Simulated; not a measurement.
# Run report: CaTi₃, single-point calculation

- system: CaTi₃ (Pm-3n, 8 atoms in the cell)
- method: DFT, r2SCAN, plane waves, PAW, Ueff = 2 eV on Ti d, no spin polarisation

The structure was made by swapping elements on the sites of another compound; it need not be a known phase. Figures and captions count atoms from 1; the log counts them from 0 in places.

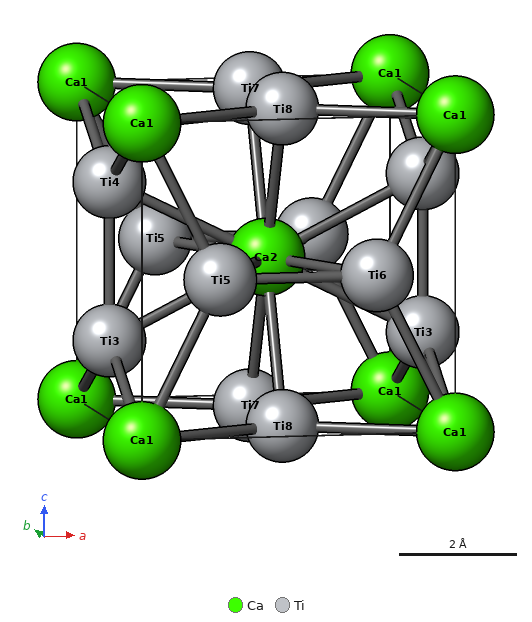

*The input geometry (ball-and-stick view of the cell of the calculation, seen slightly off an axis; atoms are numbered from 1 in the order of the input).*

### Input
```yaml
crystal:
  lattice:
    - [5.4902707282, 0.0, 0.0]
    - [0.0, 5.4902707282, 0.0]
    - [0.0, 0.0, 5.4902707282]
  atoms:
    - { symbol: Ca, position: [0.0, 0.0, 0.0] }
    - { symbol: Ca, position: [0.5, 0.5, 0.5] }
    - { symbol: Ti, position: [0.0, 0.5, 0.25] }
    - { symbol: Ti, position: [0.0, 0.5, 0.75] }
    - { symbol: Ti, position: [0.25, 0.0, 0.5] }
    - { symbol: Ti, position: [0.75, 0.0, 0.5] }
    - { symbol: Ti, position: [0.5, 0.75, 0.0] }
    - { symbol: Ti, position: [0.5, 0.25, 0.0] }
basis:
  ecutwfc: "200 eV"
kpoints:
  mp_grid: { grid: [8, 8, 8] }
hamiltonian:
  xc: r2scan
  hubbard: { sites: [{ species: Ti, l: d, u_eff: 2.0 }], double_counting: amf }
scf:
  occupations: { method: gaussian, width: 0.1 }
output:
  forces: true
  eigenvalues: true
  stress: true
```

Command:
```bash
dft run input.yaml --threads 1 --pin off --max-ram 2560MiB --backend cpu --events-out ev --progress --plain --runs-dir out
```

### The program's output
```
Warning: basis.ecutwfc = 200 eV is below the records' recommended 500 eV, and the density's cutoff is lower with it unless basis.ecutrho_ratio is high enough to keep the records' density cutoff: compare with a run at a higher cutoff
Ca: projections on atomic orbitals take those of the free atom [Ne] 3s2 3p6 4s2, of charge +0.00 (hamiltonian.pseudopotentials.projection_atoms); the dataset's partial waves leave at most 2.9e-7 of an orbital's norm unspanned inside its sphere
Ti: projections on atomic orbitals take those of the free atom [Ne] 3s2 3p6 3d2 4s2, of charge +0.00 (hamiltonian.pseudopotentials.projection_atoms); the dataset's partial waves leave at most 4.1e-7 of an orbital's norm unspanned inside its sphere
Engine: dft, aarch64-unknown-linux-gnu
Pseudopotentials: kind: paw
Pseudopotential: Ca, paw, valence charge 10, recommended cutoff 500 eV (meta_gga), Ca.paw
Pseudopotential: Ti, paw, valence charge 12, recommended cutoff 500 eV (meta_gga), Ti.paw
Functional definition: r2SCAN
  parameter k0 = 0.174
  parameter k1 = 0.065
  parameter a1 = 4.9479
  exchange = r2scan_x(k0 = k0, k1 = k1, a1 = a1)
  correlation = r2scan_c
Crystal: 8 atoms, lattice volume = 165.494 Å³
Basis set: ecut = 200 eV, 1045 PW (Γ), exchange–correlation on 108×108×108 points (64 copies of the dense FFT grid, shifted against one another)
Bands: 56, of which v1, the nominal top of the filled ones, is band 46 counted from 1 (45 counted from 0)
Symmetry: 48 space group operations
Space group: Pm-3n (ITA 223), of the structure as read, at distance tolerance 5.5e-5 Å
k-points: 35 of 512
Non-local potential: Ca, projectors of the file, l = 0: 3, l = 1: 2, l = 2: 2
Non-local potential: Ti, projectors of the file, l = 0: 3, l = 1: 2, l = 2: 3, l = 3: 1
PAW form: soft (Blöchl's): semilocal exchange-correlation on the pseudo side does not see the compensation charge
PAW frozen core: Ca, regenerated for the run's functional (the file was generated under x = pbe(κ = 0.804, μ = 0.2195149727645171), c = pbe(β = 0.06672455060314922))
PAW frozen core: Ti, regenerated for the run's functional (the file was generated under x = pbe(κ = 0.804, μ = 0.2195149727645171), c = pbe(β = 0.06672455060314922))
PAW one-centre angular grid: Ca, 302 points (default); XC on 160 Gauss nodes
PAW one-centre angular grid: Ti, 590 points (default); XC on 160 Gauss nodes
Initial density: superposition of atomic densities (chi_scale 0.1, normalization cell, long waves of neutral atoms under a Hubbard term (reshape's long-wave potential 0.00 eV rms, cloud 3.36 Å wide))
Initial wavefunctions: pseudopotential atomic-orbital guess
Functional: x = r2scan, c = r2scan; τ floored in thin density (d = 2e-4 eV/Å³)
SCF iter   1: F=—  HF=-18637.461282 eV  |F-HF|=—  |Δ(HF+E_count)|=         —  Δρ=1.31e-1  dr2=3.18e1  dr2_τ=1.96e0  ethr=3.10e-3  ⟨swp⟩=7.6  Hψ=8421  notcnv=0
preconditioner: auto → Kerker (q_TF=auto, 2.474 Å⁻¹)  [metal: Δε(μ)=0.015 eV  Ē_g=2.532 eV  σ=0.100 eV  W_gap=0.09  n_scr=32 (ndim 8)  ℏωp=15.3 eV  f_vac=0.000  D(μ)=19.48/eV (n_scr^D=256)]
SCF iter   2: F=—  HF=-18628.413478 eV  |F-HF|=—  |Δ(HF+E_count)|=    9.05e0  Δρ=3.27e-2  dr2=1.10e0  dr2_τ=3.38e-1  ethr=3.10e-3  ⟨swp⟩=3.9  Hψ=4732  notcnv=0  defer=34
SCF iter   3: F=—  HF=-18629.023068 eV  |F-HF|=—  |Δ(HF+E_count)|=   6.10e-1  Δρ=1.79e-2  dr2=4.74e-1  dr2_τ=1.90e-2  ethr=1.19e-3  ⟨swp⟩=3.3  Hψ=3956  notcnv=0  defer=42
SCF iter   4: F=—  HF=-18629.362017 eV  |F-HF|=—  |Δ(HF+E_count)|=   3.39e-1  Δρ=9.08e-3  dr2=1.39e-1  dr2_τ=4.63e-3  ethr=5.15e-4  ⟨swp⟩=3.0  Hψ=2925  notcnv=0  defer=48
SCF iter   5: F=—  HF=-18629.459616 eV  |F-HF|=—  |Δ(HF+E_count)|=   9.76e-2  Δρ=4.87e-3  dr2=4.60e-2  dr2_τ=6.16e-4  ethr=1.51e-4  ⟨swp⟩=2.9  Hψ=2807  notcnv=0  defer=49
SCF iter   6: F=—  HF=-18629.486391 eV  |F-HF|=—  |Δ(HF+E_count)|=   2.68e-2  Δρ=2.20e-3  dr2=7.28e-3  dr2_τ=1.30e-4  ethr=5.00e-5  ⟨swp⟩=2.2  Hψ=2641  notcnv=0  defer=53
SCF iter   7: F=—  HF=-18629.493025 eV  |F-HF|=—  |Δ(HF+E_count)|=   6.63e-3  Δρ=6.64e-4  dr2=4.26e-4  dr2_τ=1.84e-5  ethr=7.92e-6  ⟨swp⟩=3.6  Hψ=4171  notcnv=0  defer=53
SCF iter   8: F=—  HF=-18629.493697 eV  |F-HF|=—  |Δ(HF+E_count)|=   6.72e-4  Δρ=1.46e-4  dr2=5.13e-5  dr2_τ=1.12e-6  ethr=4.63e-7  ⟨swp⟩=2.9  Hψ=3753  notcnv=0  defer=53
SCF iter   9: F=—  HF=-18629.493691 eV  |F-HF|=—  |Δ(HF+E_count)|=   6.17e-6  Δρ=5.79e-5  dr2=6.03e-6  dr2_τ=2.07e-7  ethr=5.57e-8  ⟨swp⟩=2.0  Hψ=2441  notcnv=0  defer=53
SCF iter  10: F=—  HF=-18629.493693 eV  |F-HF|=—  |Δ(HF+E_count)|=   1.68e-6  Δρ=1.57e-5  dr2=1.73e-7  dr2_τ=1.63e-8  ethr=6.55e-9  ⟨swp⟩=2.9  Hψ=3864  notcnv=0  defer=53
SCF iter  11: F=-18629.493693 eV  HF=-18629.493693 eV  |F-HF|=7.09e-9  |Δ(HF+E_count)|=   5.95e-7  Δρ=3.48e-6  dr2=1.67e-8  dr2_τ=7.16e-10  ethr=1.09e-10  ⟨swp⟩=13.8  Hψ=8755  notcnv=0
SCF 1 converged in 11 iterations: F = -18629.493693 eV  dr2 = 1.67e-8
  greatest PAW one-centre occupation: 1.094 electrons in one spin orbital (limit 2), on the Ti atom at site 3 (counted from 0), in its partial waves of l = 1
```

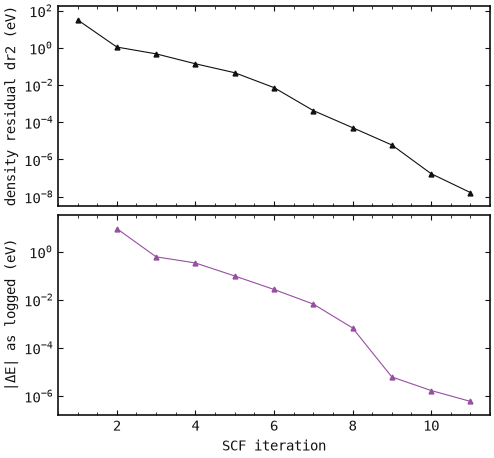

*Convergence of the self-consistent field: density residual dr2 and size of the energy change against the SCF iteration.*

The residual falls at every step.

```
SCF converged after 11 iterations
Free energy (F): -18629.493693 eV
Harris-Foulkes:  -18629.493693 eV  (|F-HF|=7.09e-9)
Internal energy: -18629.450188 eV  (E = F + TS)
E sigma→0 (E₀):  -18629.471941 eV
Entropy (-TS):   -0.043505 eV (-5.438 meV/atom)
Fermi energy:    10.937793 eV
--- Per-component energies (eV) ---
  E_band       = -1474.413754
  E_kinetic    = 2250.910431
  E_local      = -6684.088630  (includes V_loc(G=0)·N_el)
  E_nonlocal   = 148.903879
  E_hartree    = 2582.308838
  E_xc         = -839.369890
  E_vxc        = -1196.893081  (∫ρ·V_xc dr)
  E_hubbard    = -0.843155  (on-site DFT+U / exact-exchange correction)
  E_vhub       = -1.686368  (the Hubbard potential's part of the band-sum identity)
  E_paw        = -8065.723924  (= ΣΔE_a)
  E_vpaw       = -1234.769558  (= ΣTr[D̂ρ^β])
  E_aug_tail   = 0.014944  (compensation charges beyond the density's cutoff)
  E_vtau       = 78.579593  (kinetic-family band-sum trace: ∫τ·v_τ [+ j·A + Jᵃ·Aᵃ] dr)
  E_ewald      = -8019.600608
  E_core_change = -1.962073  (= ΣΔE_core)
  E_smearing   = -0.043505  (= −TS)
  E_closure    = -0.000000  (closes the sum)
  Σ components = -18629.493693   (vs F -18629.493693, Δ=0.00e0)
DFT+U double counting: amf (around mean field; hamiltonian.hubbard.double_counting)
--- Forces (eV/Å), atoms counted from 1 ---
  atom   1  Ca     0.00000000     0.00000000    -0.00000000
  atom   2  Ca     0.00000000     0.00000000     0.00000000
  atom   3  Ti    -0.00000000    -0.00000000    -0.00000000
  atom   4  Ti    -0.00000000     0.00000000    -0.00000000
  atom   5  Ti     0.00000000    -0.00000000     0.00000000
  atom   6  Ti     0.00000000     0.00000000     0.00000000
  atom   7  Ti     0.00000000    -0.00000000     0.00000000
  atom   8  Ti    -0.00000000    -0.00000000     0.00000000
  max |Σ_I F_I| component: 7.23e-17 eV/Å
--- Stress (GPa, compression-positive) ---
       -3.744095       0.000000      -0.000000
        0.000000      -3.744095       0.000000
       -0.000000       0.000000      -3.744095
  P = ⅓ Tr σ = -3.7441 GPa (-37.441 kbar)
--- Band table (eV; the first three rows and the last of 35) ---
  k-point 0: bands = ["-49.9154", "-49.8990", "-49.8990", "-49.8336", "-49.8336", "-49.8336", "-31.5081", "-31.4322", "-24.6790", "-24.6248", "-24.6248", "-24.5324", "-24.5324", "-24.5324", "-24.4106", "-24.4106", "-24.4106", "-24.3664", "-24.3664", "-24.3664", "-24.3606", "-24.3606", "-24.3606", "-23.8677", "-23.8677", "-23.8677", "-11.6535", "-11.6535", "-11.6535", "-11.5769", "-11.5769", "-11.5769", "5.1538", "8.7304", "8.7304", "9.9773", "9.9773", "9.9773", "10.1343", "10.2359", "10.2359", "10.2359", "10.2563", "10.2563", "10.2563", "10.3236", "10.5677", "11.0583", "11.0583", "11.0583", "11.1057", "11.1057", "12.5381", "12.5381", "13.3300", "13.3300"]
  k-point 1: bands = ["-49.9140", "-49.9000", "-49.8999", "-49.8365", "-49.8348", "-49.8348", "-31.4999", "-31.4578", "-24.7098", "-24.6511", "-24.6489", "-24.5639", "-24.5639", "-24.5535", "-24.4684", "-24.4684", "-24.4342", "-24.4272", "-24.3914", "-24.3914", "-24.3902", "-24.3668", "-24.3668", "-24.0105", "-23.8799", "-23.8799", "-11.6443", "-11.6443", "-11.6377", "-11.6334", "-11.5959", "-11.5959", "5.2548", "8.5518", "8.8331", "9.7310", "9.8652", "9.8652", "9.9560", "9.9560", "10.0007", "10.2556", "10.2677", "10.5063", "10.5723", "10.6108", "10.6108", "10.8197", "11.0625", "11.0625", "11.1842", "11.3397", "12.5140", "12.5546", "13.1286", "13.1286"]
  k-point 2: bands = ["-49.9116", "-49.9028", "-49.8951", "-49.8444", "-49.8357", "-49.8357", "-31.5016", "-31.4738", "-24.7151", "-24.6900", "-24.6355", "-24.6355", "-24.6237", "-24.5449", "-24.5198", "-24.4951", "-24.4435", "-24.4435", "-24.4289", "-24.4289", "-24.4245", "-24.3875", "-24.3875", "-24.0752", "-23.9734", "-23.9734", "-11.6544", "-11.6544", "-11.6406", "-11.6310", "-11.6163", "-11.6163", "5.5505", "7.9964", "9.0629", "9.3517", "9.6134", "9.6134", "9.9767", "9.9767", "10.1524", "10.1930", "10.2922", "10.4398", "10.5882", "10.8996", "10.9643", "10.9643", "11.1044", "11.1044", "11.1628", "11.5489", "12.5158", "12.5361", "12.8002", "12.8984"]
  k-point 34: bands = ["-49.8696", "-49.8696", "-49.8696", "-49.8696", "-49.8696", "-49.8696", "-31.4908", "-31.4908", "-24.5854", "-24.5854", "-24.4972", "-24.4972", "-24.4972", "-24.4972", "-24.4972", "-24.4972", "-24.4209", "-24.4209", "-24.4209", "-24.4209", "-24.3144", "-24.3144", "-24.3144", "-24.3144", "-24.3144", "-24.3144", "-11.6374", "-11.6374", "-11.6374", "-11.6374", "-11.6374", "-11.6374", "8.5479", "8.5479", "8.5479", "8.5479", "8.5479", "8.5479", "9.3932", "9.3932", "10.9556", "10.9556", "10.9556", "10.9556", "10.9556", "10.9556", "11.1632", "11.1632", "11.1632", "11.1632", "11.6662", "11.6662", "11.6662", "11.6662", "11.6662", "11.6662"]
Occupation matrices written to [file]
```

### Results in brief

```json
{"quantity": "outcome", "value": "converged"}
{"quantity": "space group (tolerance 0.01 Å)", "value": "Pm-3n (223)"}
{"quantity": "electrons treated", "value": "92"}
{"quantity": "free energy", "value": "−18629.4937 eV"}
{"quantity": "Fermi energy", "value": "10.938 eV"}
{"quantity": "gap on the k-point mesh", "value": "none (metallic)"}
{"quantity": "pressure", "value": "−3.74 GPa"}
{"quantity": "largest force (length of the vector)", "value": "under 0.001 eV/Å"}
{"quantity": "hardware", "value": "1 thread of Arm Neoverse V2, 24 GiB of memory available, shared host"}
{"quantity": "wall time", "value": "20 s"}
{"quantity": "peak memory", "value": "0.53 GiB"}
```

### Remarks

Settings chosen away from the usual ones: basis.ecutwfc set to 200 eV (from 500); hamiltonian.hubbard set to {"sites": [{"species": "Ti", "l": "d", "u_eff": 2.0}], "double_counting": "amf"}. These settings are looser than, or depart from, a standard set-up, so the numbers are not reference values for this system. The program warns: the cutoff is below the recommended one.
